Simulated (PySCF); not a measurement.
## Saddle-point search of C$_{4}$H$_{9}$FSi

- system: C$_{4}$H$_{9}$FSi
- method: B3LYP-D3(BJ)/def2-SVP saddle search from the GFN2-xTB point and Hessian, gas phase (PySCF 2.14.0)

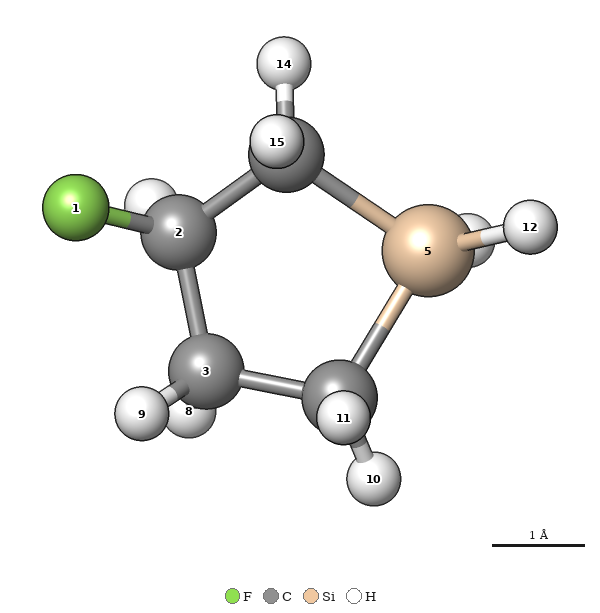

*The structure as given in the input (ball-and-stick view, seen on its broad side; atoms are numbered from 1 in the order of the input).*

Bond lengths as drawn: C–C 1.52 to 1.54 Å, C–F 1.39 Å, C–H 1.09 to 1.10 Å, C–Si 1.90 Å and H–Si 1.46 to 1.47 Å.

## Input file
```
{"job": {"xc": "B3LYP", "basis": "def2-SVP", "kind": "refine"}, "charge": 0, "multiplicity": 1}
F      0.670605    -2.279551     0.678628
C      0.247430    -0.964909     0.825628
C     -1.067860    -0.766655     0.044592
C     -0.988804     0.412366    -0.934785
Si     0.437606     1.505523    -0.312238
C      1.348575    -0.018780     0.360770
H      0.071788    -0.848752     1.901914
H     -1.874791    -0.595322     0.757822
H     -1.292693    -1.695046    -0.482776
H     -1.952583     0.911647    -1.003568
H     -0.756356     0.048130    -1.936115
H      1.168177     2.207311    -1.366159
H      0.032226     2.427805     0.753135
H      2.062078     0.164232     1.160565
H      1.894600    -0.507999    -0.447414
```

The first line tells a small driver script what to run in PySCF; the rest is the geometry in Å.

Machine: 1 CPU thread, shared host.

Command:
```bash
OMP_NUM_THREADS=1 python <driver script> task.json out
```

## What the program printed
```
step      E/eV     max force
  0    -14882.81103   1.0454
  1    -14882.87774   0.1208
  2    -14882.87914   0.0686
  3    -14882.87937   0.0131
```

## Trajectory as extended XYZ (Å, eV, eV/Å), 4 frames, from step=0 to step=3
```
15
Properties=species:S:1:pos:R:3:forces:R:3 step=0 energy=-14882.81103
F     0.6706   -2.2796    0.6786    0.1480  -0.3590  -0.0560
C     0.2474   -0.9649    0.8256    0.0830  -0.3180  -0.0200
C    -1.0679   -0.7667    0.0446    0.1700   0.2360   0.0720
C    -0.9888    0.4124   -0.9348   -0.1130   0.2800   0.1330
Si    0.4376    1.5055   -0.3122   -0.1200  -1.0290  -0.1400
C     1.3486   -0.0188    0.3608   -0.1700   0.3700   0.3200
H     0.0718   -0.8488    1.9019   -0.0800   0.2070   0.2070
H    -1.8748   -0.5953    0.7578   -0.2990  -0.0110   0.2100
H    -1.2927   -1.6950   -0.4828   -0.0450  -0.3190  -0.0550
H    -1.9526    0.9116   -1.0036   -0.3710   0.2780  -0.1340
H    -0.7564    0.0481   -1.9361    0.2030  -0.0040  -0.4010
H     1.1682    2.2073   -1.3662    0.2510   0.3560  -0.3380
H     0.0322    2.4278    0.7531   -0.1280   0.3480   0.3250
H     2.0621    0.1642    1.1606    0.3600   0.0750   0.2850
H     1.8946   -0.5080   -0.4474    0.1110  -0.1110  -0.4080
15
Properties=species:S:1:pos:R:3:forces:R:3 step=1 energy=-14882.87774
F     0.6745   -2.3037    0.6429   -0.0040   0.0170  -0.0140
C     0.2586   -0.9851    0.8260    0.0080  -0.0530   0.0490
C    -1.0788   -0.7479    0.0677   -0.0710  -0.0960  -0.0180
C    -0.9912    0.4015   -0.9626    0.0000   0.0170  -0.1060
Si    0.4246    1.4819   -0.3081   -0.0140  -0.0060  -0.0050
C     1.3593   -0.0207    0.3719    0.0390  -0.0070  -0.0400
H     0.0901   -0.8689    1.9097   -0.0050  -0.0020   0.0130
H    -1.8680   -0.5213    0.8025    0.0160  -0.0110  -0.0100
H    -1.3588   -1.7024   -0.4095    0.0160   0.0580   0.0550
H    -1.9603    0.9031   -1.1029    0.0270   0.0230   0.0040
H    -0.6891    0.0147   -1.9529    0.0100   0.0340   0.0460
H     1.1680    2.2756   -1.3275    0.0120  -0.0350  -0.0280
H    -0.0184    2.4149    0.7694   -0.0240  -0.0010   0.0380
H     2.1093    0.1491    1.1560    0.0320   0.0280   0.0130
H     1.8801   -0.4909   -0.4825   -0.0410   0.0340   0.0050
15
Properties=species:S:1:pos:R:3:forces:R:3 step=2 energy=-14882.87914
F     0.6687   -2.2993    0.6867   -0.0010  -0.0090   0.0060
C     0.2559   -0.9768    0.8370    0.0210   0.0090   0.0090
C    -1.0754   -0.7541    0.0603   -0.0020   0.0010   0.0050
C    -0.9906    0.4058   -0.9619    0.0110   0.0110  -0.0180
Si    0.4235    1.4827   -0.2994   -0.0020  -0.0220  -0.0160
C     1.3600   -0.0248    0.3641    0.0520  -0.0250  -0.0090
H     0.0799   -0.8325    1.9168    0.0030  -0.0060  -0.0010
H    -1.8778   -0.5473    0.7843   -0.0220   0.0010   0.0170
H    -1.3305   -1.7077   -0.4246   -0.0090  -0.0310  -0.0130
H    -1.9576    0.9116   -1.0967    0.0010   0.0100   0.0020
H    -0.6862    0.0310   -1.9543    0.0080   0.0090   0.0080
H     1.1697    2.2672   -1.3243   -0.0030   0.0070   0.0030
H    -0.0241    2.4039    0.7886    0.0060   0.0040  -0.0040
H     2.1323    0.1369    1.1312   -0.0320  -0.0010  -0.0340
H     1.8521   -0.4965   -0.5078   -0.0330   0.0410   0.0440
15
Properties=species:S:1:pos:R:3:forces:R:3 step=3 energy=-14882.87937
F     0.6668   -2.3002    0.6909    0.0020  -0.0010  -0.0010
C     0.2560   -0.9766    0.8380    0.0020   0.0000  -0.0020
C    -1.0769   -0.7543    0.0616    0.0020   0.0020  -0.0010
C    -0.9880    0.4039   -0.9637   -0.0110   0.0070  -0.0010
Si    0.4224    1.4825   -0.2981    0.0040  -0.0080  -0.0050
C     1.3596   -0.0261    0.3612    0.0040   0.0010   0.0060
H     0.0817   -0.8304    1.9178    0.0010   0.0010  -0.0010
H    -1.8791   -0.5437    0.7859    0.0000  -0.0010  -0.0010
H    -1.3344   -1.7098   -0.4205    0.0020   0.0010  -0.0020
H    -1.9541    0.9107   -1.1047    0.0060  -0.0060   0.0010
H    -0.6763    0.0281   -1.9535   -0.0020   0.0040   0.0080
H     1.1663    2.2748   -1.3189   -0.0020  -0.0040   0.0010
H    -0.0244    2.3999    0.7935   -0.0020   0.0010  -0.0020
H     2.1346    0.1354    1.1239   -0.0030  -0.0020  -0.0040
H     1.8458   -0.4943   -0.5134   -0.0020   0.0040   0.0040
```

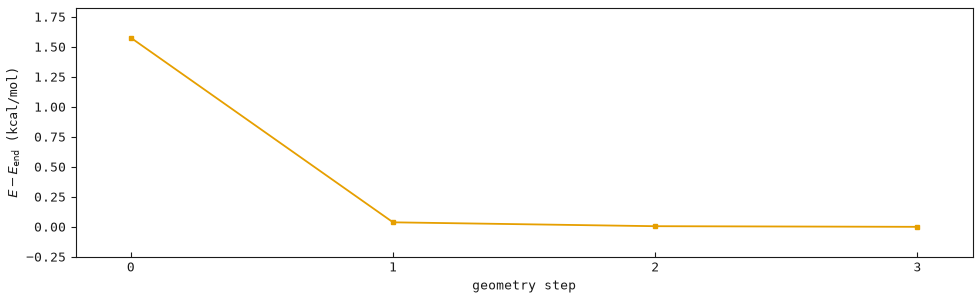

*Progress of the saddle-point search, step by step (steps are counted from 0).*

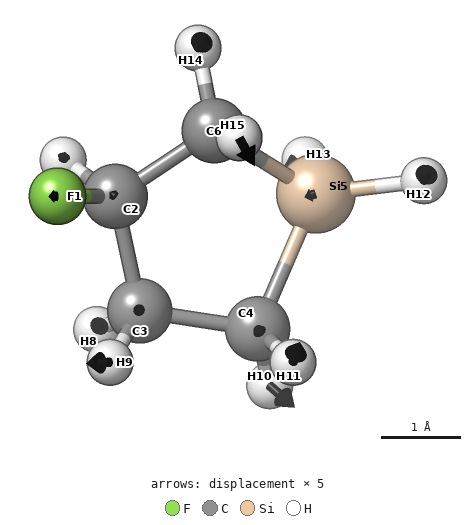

*The starting structure with the displacements as black arrows, magnified 5 times (ball-and-stick view, seen at a tilt). The two geometries are laid on each other by the best rigid fit.*

The atom that moves furthest after the best rigid fit is H10 (0.10 Å). By element the largest moves are H 0.10 Å, Si 0.03 Å, C 0.03 Å, F 0.02 Å. Distances before and after: Si5–H12 1.462 → 1.491 Å, Si5–H13 1.466 → 1.494 Å, C2–C3 1.542 → 1.558 Å, C3–C4 1.535 → 1.549 Å. Among the angles that change: Si5–C6–H15 109.7° → 106.2°, H12–Si5–H13 111.1° → 108.8°, Si5–C6–H14 116.1° → 118.2°. After 3 geometry steps the energy has fallen by 1.58 kcal/mol. Largest force component: 1 eV/Å at the start, 0.011 eV/Å at the end. (Atoms are counted from 1 in the order of the input.)

## Results in brief

```json
{"quantity": "outcome", "value": "converged"}
{"quantity": "total energy", "value": "−546.935733 hartree"}
{"quantity": "wall time", "value": "55 s"}
{"quantity": "peak memory", "value": "0.58 GiB"}
```

Hardware used: one thread of Intel Xeon Platinum 8259CL. The machine was shared with other jobs.
